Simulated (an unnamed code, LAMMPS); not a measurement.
# Relaxing amorphous SiO2 (84 atoms), part 2 of 4

Aim: bring amorphous SiO2 (84 atoms) to a nearby minimum of the energy and see what moves.

unnamed code; Kohn-Sham DFT, PBE, PAW (set soft_2), plane waves.

The cell: 28 Si and 56 O. The quench rate of 50 K/ps is many orders above laboratory rates. The network of bonds at the start is that of the classical potential that made the cell. Only the Γ point is sampled in the main run, in a cell whose shortest periodic width is 11 Å.

So far. Step 3 (Single point at the start): The r.m.s. force component of 0.79 eV/Å sets the starting point.

## 4. Cell and atoms relaxed

The cell is relaxed with the atoms, since the starting lattice needn't suit this functional.

input.yaml

```yaml
crystal:
  lattice:
    - [10.8288, 0.0, 0.0]
    - [0.0, 10.8288, 0.0]
    - [0.0, 0.0, 10.8288]
  atoms:
    [... the 84 atom lines of step 3 ...]
kpoints:
  mp_grid: { grid: [1, 1, 1] }
hamiltonian:
  xc: pbe
scf:
  occupations: { method: fermi_dirac, width: 0.025 }
output:
  forces: true
relax:
  f_tol: 0.04
  max_steps: 250
  cell: {}
```

Run with:

```console
$ dft run input.yaml --threads 4 --pin off --max-ram 8192MiB --backend cpu --events-out ev --progress --plain --runs-dir out
```

Numbers of over 12 decimals in the logs are rounded to 6 here.

The log of the run:

```text
[...]
Crystal: 84 atoms, lattice volume = 1269.817 Å³
Basis set: ecut = 420 eV, 24837 PW (Γ), exchange–correlation on 150×150×150 points (8 copies of the dense FFT grid, shifted against one another)
Bands: 308, of which v1, the nominal top of the filled ones, is band 224 counted from 1 (223 counted from 0)
Symmetry: 1 space group operations
[...]
k-points: 1
[...]
SCF iter   1: F=—  HF=-49663.163083 eV  |F-HF|=—  |Δ(HF+E_count)|=         —  Δρ=2.15e-3  dr2=5.78e-2  ethr=1.77e-3  ⟨swp⟩=7.0  Hψ=1540  notcnv=0  defer=48
[...]
SCF iter   8: F=-49663.159023 eV  HF=-49663.159023 eV  |F-HF|=9.40e-9  |Δ(HF+E_count)|=   1.84e-8  Δρ=1.45e-6  dr2=1.97e-8  ethr=2.23e-11  ⟨swp⟩=4.0  Hψ=923  notcnv=0
SCF 1 converged in 8 iterations: F = -49663.159023 eV  dr2 = 1.97e-8
[...]
relax step   1: F+E_penalty+E_count = -49663.15902269 eV  Δ(F+E_penalty+E_count) = +0.000e0 eV  max|allowed force component| = 3.937e0 eV/Å  Δτ_max = 0.0000 Å  P = +1.608 GPa  Ω = 1269.817 Å³  (8 SCF iters, dr2 threshold 1.00e-7 eV, accepted)
[... from here on, the SCF cycles and remarks between the steps are left out ...]
relax step   2: F+E_penalty+E_count = -49664.57355416 eV  Δ(F+E_penalty+E_count) = -1.415e0 eV  max|allowed force component| = 2.363e0 eV/Å  Δτ_max = 0.0639 Å  P = +0.958 GPa  Ω = 1267.412 Å³  energy of the carried Pulay correction = +7.623e-3 eV  (6 SCF iters, dr2 threshold 8.40e-6 eV, accepted)
relax step   3: F+E_penalty+E_count = -49666.29489191 eV  Δ(F+E_penalty+E_count) = -1.721e0 eV  max|allowed force component| = 8.828e-1 eV/Å  Δτ_max = 0.1414 Å  P = -0.267 GPa  Ω = 1248.387 Å³  energy of the carried Pulay correction = +6.845e-2 eV  (7 SCF iters, dr2 threshold 8.40e-6 eV, accepted)
relax step   4: F+E_penalty+E_count = -49666.77882121 eV  Δ(F+E_penalty+E_count) = -4.839e-1 eV  max|allowed force component| = 2.358e-1 eV/Å  Δτ_max = 0.2000 Å  P = +0.120 GPa  Ω = 1224.164 Å³  energy of the carried Pulay correction = +1.472e-1 eV  (7 SCF iters, dr2 threshold 8.40e-6 eV, accepted)
relax step   5: F+E_penalty+E_count = -49666.91367154 eV  Δ(F+E_penalty+E_count) = -1.349e-1 eV  max|allowed force component| = 1.296e-1 eV/Å  Δτ_max = 0.2000 Å  P = -0.030 GPa  Ω = 1221.317 Å³  energy of the carried Pulay correction = +1.566e-1 eV  (7 SCF iters, dr2 threshold 3.47e-6 eV, accepted)
relax step   6: F+E_penalty+E_count = -49666.94380307 eV  Δ(F+E_penalty+E_count) = -3.013e-2 eV  max|allowed force component| = 3.150e-2 eV/Å  Δτ_max = 0.1129 Å  P = +0.009 GPa  Ω = 1219.567 Å³  energy of the carried Pulay correction = +1.624e-1 eV  (7 SCF iters, dr2 threshold 1.05e-6 eV, accepted)
relax step   7: F+E_penalty+E_count = -49666.81719202 eV  Δ(F+E_penalty+E_count) = +1.266e-1 eV  max|allowed force component| = 3.136e-2 eV/Å  Δτ_max = 0.0000 Å  P = -0.190 GPa  Ω = 1219.567 Å³  stress off target by 2.61e-1 GPa  SCF on the basis re-selected at this cell (its energy is not comparable with the rows above)  (7 SCF iters)
relax step   8: F+E_penalty+E_count = -49666.83626574 eV  Δ(F+E_penalty+E_count) = -1.907e-2 eV  max|allowed force component| = 2.135e-2 eV/Å  Δτ_max = 0.0230 Å  P = +0.059 GPa  Ω = 1214.964 Å³  energy of the carried Pulay correction = +1.529e-2 eV  (7 SCF iters, dr2 threshold 1.70e-7 eV, accepted)
relax step   9: F+E_penalty+E_count = -49666.83501024 eV  Δ(F+E_penalty+E_count) = +1.256e-3 eV  max|allowed force component| = 6.536e-3 eV/Å  Δτ_max = 0.0179 Å  P = -0.003 GPa  Ω = 1215.505 Å³  energy of the carried Pulay correction = +1.351e-2 eV  (7 SCF iters, dr2 threshold 2.13e-8 eV, accepted)
relax step  10: F+E_penalty+E_count = -49666.82032634 eV  Δ(F+E_penalty+E_count) = +1.468e-2 eV  max|allowed force component| = 6.481e-3 eV/Å  Δτ_max = 0.0000 Å  P = -0.015 GPa  Ω = 1215.505 Å³  stress off target by 2.65e-2 GPa  SCF on the basis re-selected at this cell (its energy is not comparable with the rows above)  (5 SCF iters)
[...]
SCF converged after 5 iterations
Free energy (F): -49666.820326 eV
[...]
Internal energy: -49666.820326 eV  (E = F + TS)
E sigma→0 (E₀):  -49666.820326 eV
Fermi energy:    3.966005 eV
[...]
--- Forces (eV/Å), atoms counted from 1 ---
  atom   1  Si     0.00265964    -0.00117137    -0.00314917
  atom   2  Si    -0.00117392    -0.00126196     0.00347425
  atom   3  Si    -0.00250919     0.00249840     0.00003934
  atom   4  Si     0.00005021    -0.00091477     0.00154506
  atom   5  Si     0.00102294    -0.00108663    -0.00173984
  atom   6  Si     0.00147947    -0.00275557     0.00250417
  atom   7  Si     0.00126384    -0.00146157     0.00119912
  atom   8  Si    -0.00144902    -0.00297959     0.00270767
  atom   9  Si    -0.00182470    -0.00225433    -0.00275218
  atom  10  Si     0.00116299     0.00078797    -0.00088560
  atom  11  Si    -0.00143237     0.00087267    -0.00155895
  atom  12  Si     0.00306957     0.00049111     0.00046271
  atom  13  Si     0.00146868    -0.00131635     0.00005184
  atom  14  Si     0.00648122    -0.00129724    -0.00014334
[...]
atom  83  O      0.00038154    -0.00066453    -0.00045981
  atom  84  O      0.00012874     0.00007178     0.00055484
  max |Σ_I F_I| component: 4.39e-5 eV/Å
--- Stress (GPa, compression-positive) ---
       -0.018894       0.002345       0.005569
        0.002344      -0.004394       0.006035
        0.005570       0.006032      -0.021543
  P = ⅓ Tr σ = -0.0149 GPa (-0.149 kbar)
--- Relaxed structure (8 steps of the walk, 8 accepted, 2 SCFs on fresh bases) ---
  F+E_penalty+E_count = -49666.82032634 eV   max|allowed force component| = 6.481e-3 eV/Å   (the final SCF, on the basis selected at the relaxed cell)
  cell:  # Å, volume = 1215.5046 Å³
    - [10.669967, 0.022591, 0.010101]
    - [0.022591, 10.802150, 0.102075]
    - [0.010101, 0.102075, 10.546913]
  atoms:
    - { symbol: Si, position: [0.188184, 0.628965, 0.075412] }
    - { symbol: Si, position: [0.981571, 0.409918, 0.136264] }
    - { symbol: Si, position: [0.060688, 0.521150, 0.704697] }
    - { symbol: Si, position: [0.555055, 0.330103, 0.488382] }
[...]
- { symbol: O, position: [0.426624, 0.938741, 0.975318] }
```

Elapsed: 79 s, on 4 threads of Arm Neoverse V2, shared host; peak memory 1.4 GiB.

Relaxation path:

| step | energy less that of the first step (eV) | largest force component (eV/Å) | pressure (GPa) | volume (Å³) |
| --- | --- | --- | --- | --- |
| 1 | 0.0000 | 3.9367 | 1.61 | 1269.82 |
| 2 | -1.4145 | 2.3626 | 0.96 | 1267.41 |
| 3 | -3.1359 | 0.8828 | -0.27 | 1248.39 |
| 4 | -3.6198 | 0.2358 | 0.12 | 1224.16 |
| 5 | -3.7546 | 0.1296 | -0.03 | 1221.32 |
| 6 | -3.7848 | 0.0315 | 0.01 | 1219.57 |
| 7* | -3.6582 | 0.0314 | -0.19 | 1219.57 |
| 8 | -3.6772 | 0.0213 | 0.06 | 1214.96 |
| 9 | -3.6760 | 0.0065 | 0.00 | 1215.50 |
| 10* | -3.6613 | 0.0065 | -0.01 | 1215.50 |

Relaxation steps marked * repeat the geometry before them on a plane-wave basis chosen anew for their cell, so energy and pressure can jump there.

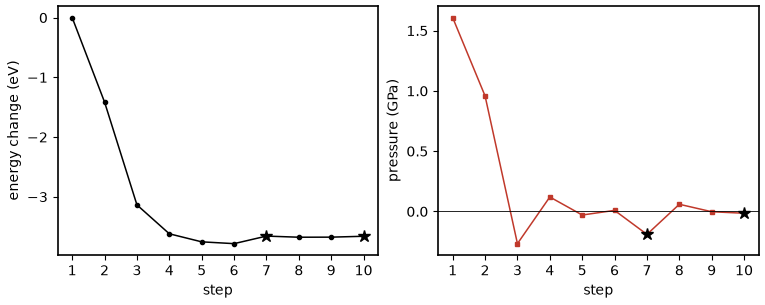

Energy and pressure along the relaxation. Stars mark steps on a basis chosen anew.

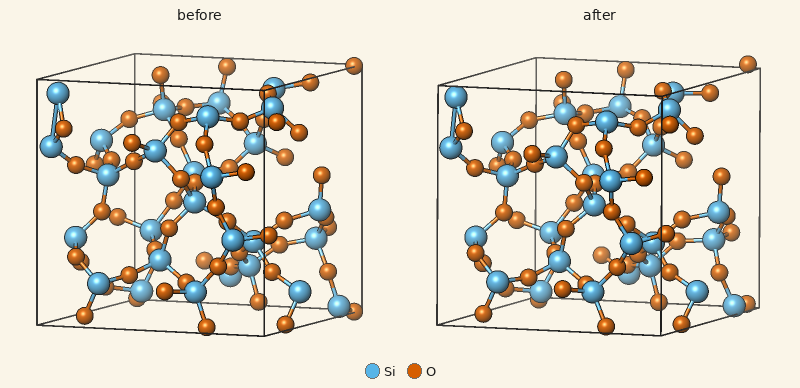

The structure before and after the relaxation, drawn at the same scale. Bonds to atoms that aren't drawn are left out.

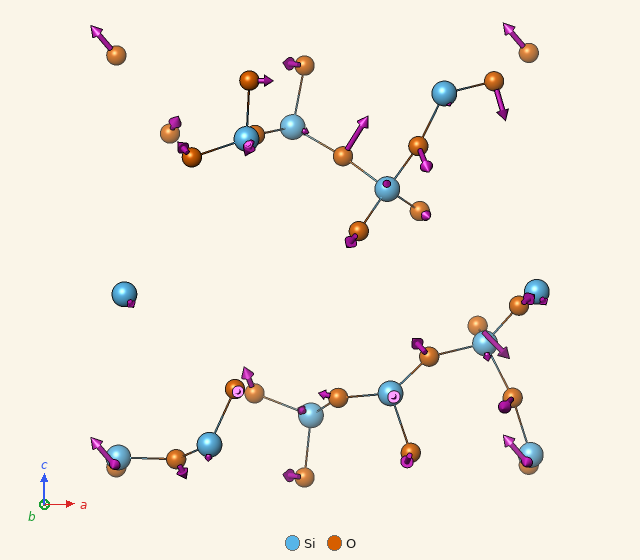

Displacements in the relaxation, exaggerated, measured against the changing cell; the longest in the cell stands for 0.44 Å. Drawn is a slice 4 Å thick, seen along the normal of the ac plane. Bonds to atoms that aren't drawn are left out.

```
     cell as run  before   after  change
           a (Å)  10.829  10.670  -1.5 %
           b (Å)  10.829  10.803  -0.2 %
           c (Å)  10.829  10.547  -2.6 %
           α (°)   90.00   88.90  -1.2 %
           β (°)   90.00   89.89  -0.1 %
           γ (°)   90.00   89.76  -0.3 %
volume (Å³/atom)   15.12   14.47  -4.3 %
```

The atoms that moved most (Å, as changes of fractional coordinates times the final cell):

```
atom      dx      dy      dz  length
 O32  -0.107  -0.428  -0.051   0.445
 O79   0.185  -0.106   0.317   0.382
 O29   0.057  -0.323  -0.170   0.369
 O31   0.242   0.023  -0.252   0.350
 O66  -0.155  -0.055   0.301   0.343
 O57   0.083  -0.133  -0.272   0.314
 O71   0.081  -0.040  -0.287   0.301
 O54  -0.018   0.277  -0.114   0.300
```

The relaxation changed the energy by -43.6 meV/atom, and atoms moved by 0.17 Å r.m.s., 0.45 Å at most.

## 5. Local order after relaxation

Bonds before and after, by the cutoffs listed below:

```
pair  bonds before  bonds after  mean before (Å)  mean after (Å)  spread before (Å)  spread after (Å)
O-Si           112          112            1.624           1.635              0.029             0.017
```

Density 2.30 g/cm³, 14.47 Å³ an atom.

g(r), total and by pair (bins of 0.2 Å):

```csv
r (Å),total,O-O,O-Si,Si-Si
1.50,0.06,0.00,0.12,0.00
1.70,5.70,0.00,12.80,0.00
1.90,0.00,0.00,0.00,0.00
2.10,0.00,0.00,0.00,0.00
2.30,0.05,0.05,0.00,0.23
2.50,0.59,1.33,0.00,0.00
2.70,2.43,5.47,0.00,0.00
2.90,0.57,0.79,0.03,1.87
3.10,0.89,0.59,0.35,4.22
3.30,0.70,0.48,0.86,0.94
3.50,0.69,0.58,0.96,0.00
3.70,0.87,0.68,1.28,0.00
3.90,1.21,0.65,1.99,0.40
4.10,1.31,0.64,2.09,0.87
4.30,1.12,0.83,1.39,1.27
4.50,0.87,0.87,0.76,1.29
4.70,0.97,1.33,0.51,1.35
4.90,1.12,1.63,0.58,1.29
5.10,1.16,1.55,0.73,1.29
```

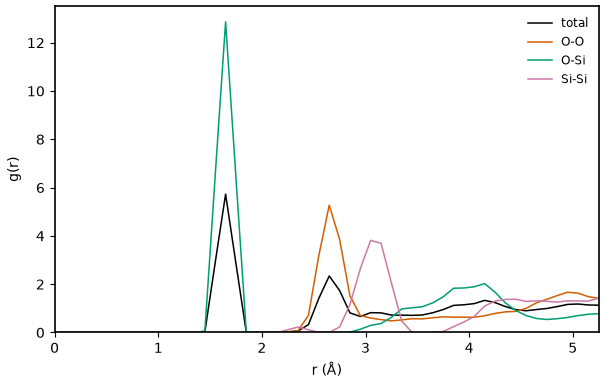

Pair distribution functions, lightly smoothed.

Bonds by pair of elements; cutoffs follow the first minimum of g(r), held within bounds set by covalent radii, and pairs that aren't listed don't count as bonded (cutoffs were set anew for this text, so counts can differ from the run's own analysis):

```
pair A-B  cutoff (Å)  bonds  mean length (Å)  spread (Å)  shortest (Å)  B about A  A about B
    O-Si        2.08    112             1.64       0.017          1.59          2          4
```

How many atoms have how many bonded neighbours:

```csv
element,mean,2,4
O,2,56,0
Si,4,0,28
```

Bond angles (no mean is given where the spread exceeds 20°):

```csv
angle,count,mean (°),spread (°)
O-Si-O,168,110,5.4
Si-O-Si,56,141,15.7
```

Oxygen atoms by the number of network formers (Si, P, Ge, B, Al, As, Ga) bound to them:

```csv
network formers bound to O,O atoms,per cent
0,0,0
1,0,0
2,56,100
```

Network units: each former by its oxygen neighbours and how many of them bridge to another former:

```csv
former,O neighbours,bridging O,atoms
Si,4,4,28
```

Rings of the network by King's shortest-path rule, up to 12 atoms, one path for each pair of neighbours; H, halogens, alkali and alkaline-earth atoms are left out, and the last column divides by all other atoms, bonded or not:

```
ring size (atoms)  rings  per network atom
                4      1             0.012
                8      5              0.06
               10     11             0.131
               12     11             0.131
```

First main peaks of g(r), for some of the pairs, lie near 2.6 Å (O-O), 1.6 Å (O-Si) and 3.1 Å (Si-Si). Counting bonds as in the table, all O atoms have 2 and all Si atoms have 4 bonded neighbours. The O-Si-O angle averages 110° with a spread of 5°. 100 % of the oxygens bridge two formers (Si) and 0 % are non-bridging. The commonest Si unit has 4 oxygens, 4 of them shared with other formers (28 of 28 atoms). Rings of 10 and 12 atoms are the most common (39 % each of those counted); sizes run from 4 to 12, where the search stops.

(Continued in part 3 of 4.)

[Logs are printed without paths, hosts, clocks, repeated set-up lines and the standing remarks that a program may print on its own settings, such as how far it seeks lower states.]

[Hosts, paths, dates, database ids (printed as entryN), source tags and the programs' standing remarks are cut or masked in the printed files.]
